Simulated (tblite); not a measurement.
# Geometry relaxation of C6H11NSi (part 1 of 2)

System: C6H11NSi.
Method: GFN2-xTB geometry optimisation, gas phase (tblite 0.8.0).

It belongs to a series of runs on one base structure; here: H on C replaced by C2H5.

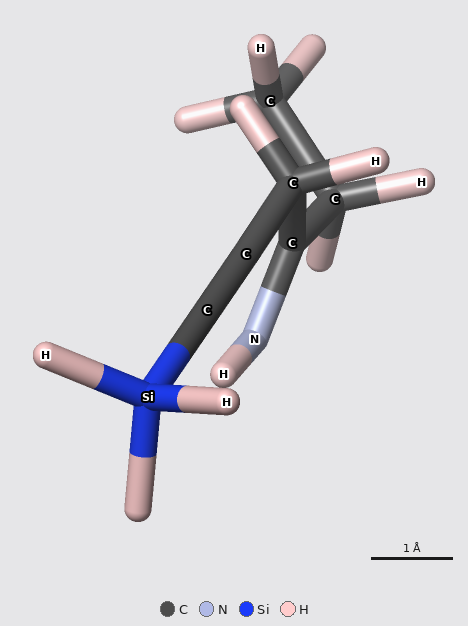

The structure as given in the input (stick view, seen at an oblique angle).

Results in brief

| quantity | value |
| --- | --- |
| outcome | converged |
| total energy | −626.4261 eV |
| hardware | 1 CPU thread, shared host |
| peak memory | 0.18 GiB |

Input
```
{"job": {"kind": "relax", "xc": "GFN2-xTB", "basis": "xTB"}, "charge": 0, "multiplicity": 1}
C     -3.074400     0.277700     0.177900
C     -2.314700     0.014800    -1.087200
C     -0.865300    -0.125900    -0.699000
N     -0.308100    -1.243500    -0.985300
C     -0.088100     0.944200    -0.041000
C      1.281700     0.419000     0.151200
C      2.408600     0.012500     0.325200
Si     4.099900    -0.624900     0.585200
H     -2.582500     1.047700     0.807800
H     -3.184700    -0.632200     0.808600
H     -4.105900     0.712700    -0.041200
H     -2.449000     0.822300    -1.829700
H     -2.691300    -0.957100    -1.506400
H      0.696200    -1.406900    -0.743000
H     -0.012000     1.872200    -0.660100
H     -0.557800     1.179100     0.943300
H      4.280300    -1.890500    -0.180700
H      4.434800    -0.778900     1.998700
H      5.022600     0.366800    -0.016600
```

The first line tells a small driver script what to run in tblite; the rest is the geometry in Å.

Command:
```bash
OMP_NUM_THREADS=1 python <driver script> task.json out
```

Log
```
step      E/eV     max force
  0    -625.92534    3.041
  1    -626.13263    2.373
  2    -626.19624    2.186
  3    -626.24494    1.492
  4    -626.28926    0.754
  5    -626.30835    0.299
  6    -626.32235    0.280
  7    -626.33012    0.320
  8    -626.34580    0.308
  9    -626.35677    0.263
 10    -626.36769    0.250
 11    -626.37659    0.248
 12    -626.38388    0.194
 13    -626.38850    0.128
 14    -626.39197    0.140
 15    -626.39555    0.165
 16    -626.39912    0.193
 17    -626.40159    0.126
 18    -626.40298    0.078
 19    -626.40402    0.083
 20    -626.40522    0.101
 21    -626.40668    0.101
 22    -626.40813    0.083
 23    -626.40938    0.085
 24    -626.41059    0.100
 25    -626.41197    0.119
 26    -626.41342    0.089
 27    -626.41473    0.097
 28    -626.41579    0.079
 29    -626.41673    0.098
 30    -626.41762    0.082
 31    -626.41839    0.057
 32    -626.41903    0.053
 33    -626.41965    0.072
 34    -626.42039    0.084
 35    -626.42128    0.074
 36    -626.42215    0.071
 37    -626.42276    0.053
 38    -626.42311    0.043
 39    -626.42336    0.034
 40    -626.42359    0.034
 41    -626.42383    0.032
 42    -626.42408    0.037
 43    -626.42433    0.041
 44    -626.42463    0.043
 45    -626.42494    0.044
 46    -626.42521    0.043
 47    -626.42543    0.036
 48    -626.42561    0.028
 49    -626.42574    0.021
 50    -626.42583    0.016
 51    -626.42587    0.015
 52    -626.42591    0.013
 53    -626.42594    0.013
 54    -626.42597    0.011
 55    -626.42599    0.011
 56    -626.42600    0.013
 57    -626.42602    0.012
 58    -626.42605    0.014
 59    -626.42609    0.015
 60    -626.42612    0.010
 61    -626.42614    0.009
```

Trajectory as extended XYZ (Å, eV, eV/Å), 25 of the 62 frames kept, from step=0 to step=61
```
19
Properties=species:S:1:pos:R:3:forces:R:3 step=0 energy=-625.92534
C    -3.0744    0.2777    0.1779   -1.7370   1.0530   1.2000
C    -2.3147    0.0148   -1.0872    0.1900  -0.5850  -0.2450
C    -0.8653   -0.1259   -0.6990    0.9230  -2.5180  -1.4340
N    -0.3081   -1.2435   -0.9853   -0.4770   0.1920   0.0090
C    -0.0881    0.9442   -0.0410    0.9410   0.8560   0.5570
C     1.2817    0.4190    0.1512   -0.0330   0.6950   0.4360
C     2.4086    0.0125    0.3252   -0.9100   0.3280  -0.0090
Si    4.0999   -0.6249    0.5852    0.8870  -0.2350  -0.5330
H    -2.5825    1.0477    0.8078   -0.2890  -0.4000  -0.3630
H    -3.1847   -0.6322    0.8086    0.0290   0.6070  -0.5700
H    -4.1059    0.7127   -0.0412    1.1000  -0.7870   0.2680
H    -2.4490    0.8223   -1.8297    0.0990  -0.3040   0.3440
H    -2.6913   -0.9571   -1.5064    0.5920   0.8970   0.0690
H     0.6962   -1.4069   -0.7430   -1.1180   0.5130  -0.1180
H    -0.0120    1.8722   -0.6601   -0.2500  -0.5170   0.4290
H    -0.5578    1.1791    0.9433    0.5060   0.0780  -0.5160
H     4.2803   -1.8905   -0.1807   -0.1540   0.2750   0.2960
H     4.4348   -0.7789    1.9987   -0.1400  -0.0490   0.0600
H     5.0226    0.3668   -0.0166   -0.1570  -0.0990   0.1200
19
Properties=species:S:1:pos:R:3:forces:R:3 step=3 energy=-626.24494
C    -3.1093    0.3015    0.2041    0.4580  -0.1040  -0.2730
C    -2.3082    0.0061   -1.0743    0.1430   0.2050   0.2930
C    -0.8473   -0.1670   -0.7366    0.4510  -0.8230  -0.1520
N    -0.3169   -1.2873   -1.0035   -0.8950   0.5000  -0.1350
C    -0.0649    0.9548   -0.0328    0.0040  -0.5690  -0.2920
C     1.2862    0.4558    0.1750   -0.8910   0.8580   0.1390
C     2.3891    0.0187    0.3282    1.3670  -0.5350   0.2670
Si    4.1221   -0.6284    0.5658   -0.3010   0.1820   0.0280
H    -2.5931    1.0400    0.7995   -0.0300   0.2380   0.1700
H    -3.1877   -0.6081    0.7886   -0.1330  -0.0350   0.0730
H    -4.0836    0.6874   -0.0339   -0.4080  -0.0260  -0.0710
H    -2.4424    0.8079   -1.8129    0.1140  -0.0580   0.2150
H    -2.6698   -0.9273   -1.5084    0.1270   0.0750  -0.0810
H     0.6574   -1.3873   -0.7463    0.1620  -0.0150   0.0300
H    -0.0238    1.8566   -0.6459   -0.1440   0.0390  -0.0380
H    -0.5374    1.1839    0.9255    0.0970   0.0510  -0.0200
H     4.2735   -1.8825   -0.1693   -0.0740  -0.0870   0.0350
H     4.4272   -0.7813    1.9983   -0.1340  -0.0250  -0.1390
H     5.0190    0.3659   -0.0133    0.0850   0.1280  -0.0500
19
Properties=species:S:1:pos:R:3:forces:R:3 step=5 energy=-626.30835
C    -3.1004    0.3035    0.2000   -0.0980   0.0900   0.0660
C    -2.2995    0.0113   -1.0594    0.1420  -0.0620  -0.1590
C    -0.8380   -0.1856   -0.7462   -0.1660   0.0640   0.1670
N    -0.3378   -1.3027   -1.0180    0.2290  -0.1150  -0.0380
C    -0.0634    0.9365   -0.0431    0.0950  -0.0810  -0.0380
C     1.2952    0.4839    0.1934    0.0800   0.1700   0.0740
C     2.3980    0.0147    0.3342    0.0700   0.0040   0.0790
Si    4.1192   -0.6229    0.5622    0.0020   0.0680   0.0450
H    -2.5974    1.0479    0.8045   -0.0680   0.1690   0.1130
H    -3.1941   -0.6031    0.7865   -0.0520  -0.0670   0.1110
H    -4.0935    0.6793   -0.0349   -0.0040  -0.0940  -0.0530
H    -2.4353    0.8024   -1.7996    0.1340   0.1630   0.0910
H    -2.6593   -0.9164   -1.5123    0.0710   0.0550  -0.0010
H     0.6482   -1.3834   -0.7480   -0.1890  -0.1690  -0.1590
H    -0.0335    1.8532   -0.6441   -0.1450  -0.1260  -0.0750
H    -0.5283    1.1866    0.9191    0.0130  -0.0880  -0.1250
H     4.2687   -1.8840   -0.1647   -0.0710  -0.0530   0.0270
H     4.4196   -0.7830    1.9924   -0.1050  -0.0190  -0.0870
H     5.0217    0.3710   -0.0145    0.0610   0.0930  -0.0380
19
Properties=species:S:1:pos:R:3:forces:R:3 step=8 energy=-626.34580
C    -3.1024    0.3117    0.2087    0.0360  -0.0990  -0.0010
C    -2.2845    0.0157   -1.0544   -0.1080   0.1270   0.2020
C    -0.8352   -0.2043   -0.7345    0.2030  -0.1120  -0.0500
N    -0.3438   -1.3216   -1.0358   -0.1410   0.1320   0.0640
C    -0.0501    0.9182   -0.0515   -0.0630   0.0940   0.0640
C     1.3175    0.5238    0.2140   -0.0160  -0.1530  -0.1640
C     2.4053    0.0188    0.3502   -0.0100   0.1030   0.0230
Si    4.1253   -0.6112    0.5575    0.0810  -0.0070  -0.0990
H    -2.6175    1.0738    0.8198   -0.1650  -0.0530  -0.0660
H    -3.2043   -0.6001    0.7980    0.0640   0.1180   0.0230
H    -4.1007    0.6591   -0.0452    0.0160  -0.0030  -0.0550
H    -2.4063    0.8259   -1.7768    0.1280   0.0990   0.0660
H    -2.6426   -0.9035   -1.5189   -0.0360   0.0340  -0.0220
H     0.6321   -1.4103   -0.7702    0.2150  -0.2080  -0.0720
H    -0.0633    1.8288   -0.6576   -0.0390  -0.0620  -0.1650
H    -0.5217    1.1743    0.8980   -0.1160  -0.0420   0.1250
H     4.2527   -1.8888   -0.1547   -0.0460   0.0510   0.0250
H     4.3986   -0.7879    1.9808   -0.0060  -0.0130   0.0970
H     5.0312    0.3867   -0.0199    0.0050  -0.0050   0.0020
19
Properties=species:S:1:pos:R:3:forces:R:3 step=10 energy=-626.36769
C    -3.1048    0.3121    0.2159   -0.0290   0.0000  -0.0820
C    -2.2801    0.0254   -1.0435    0.1150   0.0120   0.1110
C    -0.8265   -0.2139   -0.7212    0.0490   0.0140  -0.1320
N    -0.3460   -1.3269   -1.0412    0.0540  -0.1480   0.0540
C    -0.0443    0.9141   -0.0511   -0.1110   0.0090   0.0150
C     1.3283    0.5367    0.2115   -0.1360  -0.1340  -0.1620
C     2.4123    0.0299    0.3636    0.0910   0.0770  -0.0310
Si    4.1353   -0.6030    0.5501   -0.0340   0.0060   0.0280
H    -2.6448    1.0900    0.8270   -0.1130  -0.0780  -0.0800
H    -3.2060   -0.5933    0.8122    0.0890   0.0700   0.0150
H    -4.1028    0.6451   -0.0579   -0.0180  -0.0060  -0.0200
H    -2.3748    0.8555   -1.7567    0.0700  -0.0980   0.1760
H    -2.6356   -0.8935   -1.5242   -0.0300   0.2380   0.0380
H     0.6362   -1.4508   -0.7948   -0.0030  -0.0560  -0.0720
H    -0.0878    1.8052   -0.6825    0.0370   0.0180  -0.0760
H    -0.5286    1.1596    0.8923   -0.0730   0.0580   0.1820
H     4.2377   -1.8894   -0.1469   -0.0090   0.0470  -0.0230
H     4.3832   -0.7921    1.9793    0.0410   0.0110   0.0510
H     5.0393    0.3983   -0.0242    0.0100  -0.0400   0.0060
19
Properties=species:S:1:pos:R:3:forces:R:3 step=13 energy=-626.38850
C    -3.1100    0.3121    0.2155   -0.0200   0.0340   0.0180
C    -2.2642    0.0338   -1.0249    0.0500  -0.0490  -0.0440
C    -0.8132   -0.2256   -0.7197   -0.0650  -0.0600   0.0810
N    -0.3451   -1.3438   -1.0408    0.0200  -0.0760  -0.0180
C    -0.0497    0.9116   -0.0490    0.0150  -0.0780  -0.0360
C     1.3271    0.5309    0.1933   -0.0510  -0.0230   0.0090
C     2.4207    0.0519    0.3690   -0.0080   0.0750  -0.0900
Si    4.1400   -0.5951    0.5493   -0.0790   0.0230   0.0880
H    -2.6793    1.0992    0.8263    0.0110   0.0900   0.0190
H    -3.1978   -0.5817    0.8263    0.0300  -0.0470   0.0100
H    -4.1080    0.6314   -0.0727   -0.0360  -0.0590  -0.0460
H    -2.3397    0.8736   -1.7214    0.0350   0.0340   0.0550
H    -2.6346   -0.8613   -1.5260   -0.0680   0.0460  -0.0410
H     0.6408   -1.4911   -0.8229   -0.0420   0.0380  -0.0050
H    -0.1041    1.7857   -0.7085    0.0510   0.0030   0.1130
H    -0.5396    1.1529    0.9016    0.0830   0.0410  -0.0880
H     4.2241   -1.8844   -0.1434    0.0100   0.0400  -0.0400
H     4.3753   -0.7938    1.9826    0.0540   0.0310  -0.0060
H     5.0475    0.4028   -0.0269    0.0100  -0.0630   0.0220
19
Properties=species:S:1:pos:R:3:forces:R:3 step=15 energy=-626.39555
C    -3.1124    0.3144    0.2161    0.0260  -0.0200   0.0610
C    -2.2546    0.0342   -1.0183   -0.1610   0.0320   0.0120
C    -0.8111   -0.2380   -0.7163   -0.0270  -0.0950   0.0660
N    -0.3467   -1.3577   -1.0429   -0.0760   0.0730   0.0100
C    -0.0515    0.9034   -0.0517    0.0160  -0.0270  -0.0110
C     1.3234    0.5283    0.1886    0.0290  -0.0160   0.0330
C     2.4235    0.0660    0.3637    0.0020   0.0340  -0.0640
Si    4.1354   -0.5904    0.5550    0.0060  -0.0050  -0.0210
H    -2.6917    1.1089    0.8266   -0.0090   0.0610  -0.0110
H    -3.1924   -0.5793    0.8310    0.0110   0.0000  -0.0080
H    -4.1133    0.6210   -0.0814    0.0270  -0.0700  -0.0290
H    -2.3237    0.8808   -1.7023    0.0540   0.1180  -0.0290
H    -2.6390   -0.8437   -1.5303   -0.0870  -0.0920  -0.0860
H     0.6387   -1.5013   -0.8331    0.0630  -0.0030   0.0240
H    -0.1059    1.7793   -0.7086    0.0340  -0.0140   0.0640
H    -0.5362    1.1550    0.8990    0.0530  -0.0050  -0.0800
H     4.2197   -1.8785   -0.1450   -0.0030   0.0660  -0.0110
H     4.3768   -0.7920    1.9838    0.0450   0.0260   0.0430
H     5.0512    0.3990   -0.0258   -0.0010  -0.0630   0.0360
19
Properties=species:S:1:pos:R:3:forces:R:3 step=18 energy=-626.40298
C    -3.1144    0.3157    0.2212    0.0010  -0.0180  -0.0210
C    -2.2579    0.0361   -1.0134   -0.0310   0.0100  -0.0250
C    -0.8166   -0.2543   -0.7063   -0.0320   0.0430  -0.0570
N    -0.3501   -1.3693   -1.0425   -0.0260  -0.0030   0.0230
C    -0.0525    0.8916   -0.0552   -0.0020   0.0010   0.0130
C     1.3205    0.5223    0.1848    0.0390   0.0000   0.0190
C     2.4304    0.0842    0.3512    0.0500  -0.0330  -0.0070
Si    4.1319   -0.5859    0.5610    0.0680  -0.0130  -0.0020
H    -2.7076    1.1252    0.8247   -0.0280  -0.0110  -0.0440
H    -3.1843   -0.5773    0.8375    0.0080   0.0210   0.0240
H    -4.1159    0.6019   -0.0930   -0.0060  -0.0410   0.0400
H    -2.2999    0.9001   -1.6827    0.0080   0.0090   0.0000
H    -2.6540   -0.8307   -1.5427   -0.0410   0.0190  -0.0220
H     0.6398   -1.5135   -0.8430   -0.0360   0.0250   0.0300
H    -0.1041    1.7707   -0.7049    0.0070  -0.0130  -0.0480
H    -0.5295    1.1561    0.8914   -0.0250  -0.0230   0.0540
H     4.2143   -1.8657   -0.1488   -0.0120   0.0040  -0.0110
H     4.3833   -0.7867    1.9894    0.0100   0.0220   0.0180
H     5.0566    0.3887   -0.0209    0.0470   0.0040   0.0150
19
Properties=species:S:1:pos:R:3:forces:R:3 step=20 energy=-626.40522
C    -3.1146    0.3140    0.2212   -0.0290   0.0060  -0.0320
C    -2.2637    0.0373   -1.0155    0.0880  -0.0170  -0.0460
C    -0.8212   -0.2544   -0.7078    0.0070   0.0430  -0.0110
N    -0.3533   -1.3698   -1.0396    0.0000  -0.0380  -0.0070
C    -0.0528    0.8897   -0.0546    0.0220  -0.0020   0.0090
C     1.3228    0.5194    0.1854   -0.0100  -0.0030   0.0020
C     2.4356    0.0853    0.3466    0.0100  -0.0220   0.0030
Si    4.1368   -0.5864    0.5623    0.0180   0.0140   0.0370
H    -2.7123    1.1278    0.8201   -0.0050   0.0070  -0.0230
H    -3.1815   -0.5758    0.8407    0.0230  -0.0130   0.0340
H    -4.1165    0.5942   -0.0920   -0.0680  -0.0230   0.0320
H    -2.2951    0.9059   -1.6804   -0.0410  -0.0190   0.0040
H    -2.6624   -0.8284   -1.5481   -0.0110   0.0740  -0.0020
H     0.6381   -1.5130   -0.8412   -0.0840   0.0360   0.0320
H    -0.1015    1.7684   -0.7067    0.0060  -0.0250  -0.0160
H    -0.5296    1.1544    0.8935   -0.0030  -0.0260   0.0120
H     4.2128   -1.8620   -0.1511   -0.0010  -0.0380  -0.0190
H     4.3869   -0.7831    1.9929    0.0030   0.0170  -0.0100
H     5.0617    0.3857   -0.0180    0.0750   0.0310   0.0000
19
Properties=species:S:1:pos:R:3:forces:R:3 step=23 energy=-626.40938
C    -3.1189    0.3113    0.2186   -0.0240   0.0080   0.0140
C    -2.2650    0.0415   -1.0195   -0.0100   0.0460   0.0290
C    -0.8259   -0.2574   -0.7110    0.0140  -0.0250   0.0580
N    -0.3654   -1.3777   -1.0371   -0.0080   0.0330  -0.0180
C    -0.0499    0.8820   -0.0536    0.0140  -0.0190  -0.0120
C     1.3289    0.5149    0.1877   -0.0170  -0.0440  -0.0300
C     2.4470    0.0885    0.3382   -0.0390   0.0040   0.0250
Si    4.1492   -0.5834    0.5669   -0.0270   0.0290  -0.0370
H    -2.7280    1.1377    0.8075   -0.0020   0.0160  -0.0110
H    -3.1710   -0.5714    0.8519    0.0520  -0.0040  -0.0190
H    -4.1287    0.5704   -0.0884   -0.0420  -0.0160   0.0020
H    -2.2856    0.9195   -1.6701   -0.0760   0.0160  -0.0340
H    -2.6795   -0.8093   -1.5623    0.0540   0.0330  -0.0130
H     0.6244   -1.5128   -0.8357    0.0090  -0.0420   0.0390
H    -0.0981    1.7563   -0.7127    0.0130  -0.0110   0.0360
H    -0.5282    1.1464    0.8959    0.0230  -0.0240  -0.0530
H     4.2074   -1.8574   -0.1565    0.0220  -0.0050   0.0260
H     4.3935   -0.7736    1.9992    0.0020   0.0010  -0.0170
H     5.0841    0.3835   -0.0114    0.0430   0.0040   0.0150
19
Properties=species:S:1:pos:R:3:forces:R:3 step=25 energy=-626.41197
C    -3.1240    0.3108    0.2178    0.0120   0.0040   0.0210
C    -2.2648    0.0476   -1.0200   -0.0970   0.0570   0.0380
C    -0.8280   -0.2598   -0.7083   -0.0420  -0.0120  -0.0190
N    -0.3724   -1.3812   -1.0373   -0.0100   0.0270   0.0130
C    -0.0469    0.8754   -0.0541   -0.0300  -0.0220  -0.0160
C     1.3303    0.5087    0.1863    0.0090  -0.0410  -0.0260
C     2.4513    0.0903    0.3358    0.0050  -0.0050   0.0300
Si    4.1542   -0.5787    0.5670    0.0140   0.0060  -0.0570
H    -2.7378    1.1452    0.7991   -0.0310   0.0130   0.0000
H    -3.1598   -0.5694    0.8574    0.0420   0.0200  -0.0450
H    -4.1405    0.5546   -0.0857    0.0280  -0.0250   0.0050
H    -2.2872    0.9286   -1.6664   -0.0400   0.0370  -0.0180
H    -2.6845   -0.7936   -1.5716    0.0660  -0.0270  -0.0140
H     0.6154   -1.5163   -0.8290    0.0410  -0.0720   0.0230
H    -0.0952    1.7480   -0.7135    0.0130   0.0240   0.0160
H    -0.5256    1.1394    0.8932    0.0060   0.0040   0.0070
H     4.2061   -1.8556   -0.1574    0.0280   0.0390   0.0510
H     4.3973   -0.7678    2.0008   -0.0060   0.0000  -0.0350
H     5.1022    0.3831   -0.0063   -0.0090  -0.0280   0.0270
19
Properties=species:S:1:pos:R:3:forces:R:3 step=28 energy=-626.41579
C    -3.1304    0.3111    0.2178    0.0310   0.0140  -0.0150
C    -2.2739    0.0608   -1.0223    0.0310  -0.0270  -0.0610
C    -0.8372   -0.2598   -0.7077   -0.0050   0.0340  -0.0710
N    -0.3819   -1.3821   -1.0343   -0.0290  -0.0490   0.0220
C    -0.0457    0.8659   -0.0555   -0.0090   0.0160   0.0040
C     1.3313    0.4921    0.1798   -0.0040  -0.0030  -0.0030
C     2.4574    0.0903    0.3356    0.0070   0.0000   0.0050
Si    4.1633   -0.5719    0.5628    0.0080  -0.0020   0.0230
H    -2.7536    1.1570    0.7872   -0.0430   0.0300   0.0340
H    -3.1378   -0.5663    0.8601    0.0180  -0.0030  -0.0090
H    -4.1542    0.5304   -0.0790    0.0300  -0.0200   0.0120
H    -2.2989    0.9449   -1.6661    0.0010   0.0210   0.0320
H    -2.6846   -0.7769   -1.5855    0.0090  -0.0440   0.0050
H     0.6045   -1.5273   -0.8140   -0.0630  -0.0180  -0.0100
H    -0.0872    1.7409   -0.7118    0.0020   0.0320   0.0090
H    -0.5216    1.1300    0.8921    0.0070   0.0250   0.0440
H     4.2101   -1.8503   -0.1535    0.0370  -0.0020   0.0150
H     4.4028   -0.7590    1.9978   -0.0110  -0.0040  -0.0290
H     5.1276    0.3796    0.0040   -0.0190   0.0010  -0.0070
```

Timing: the GFN2-xTB geometry optimisation behind this (19 atoms in its input) took 0.36 s on one thread of Arm Neoverse V2. The machine was shared with other jobs.
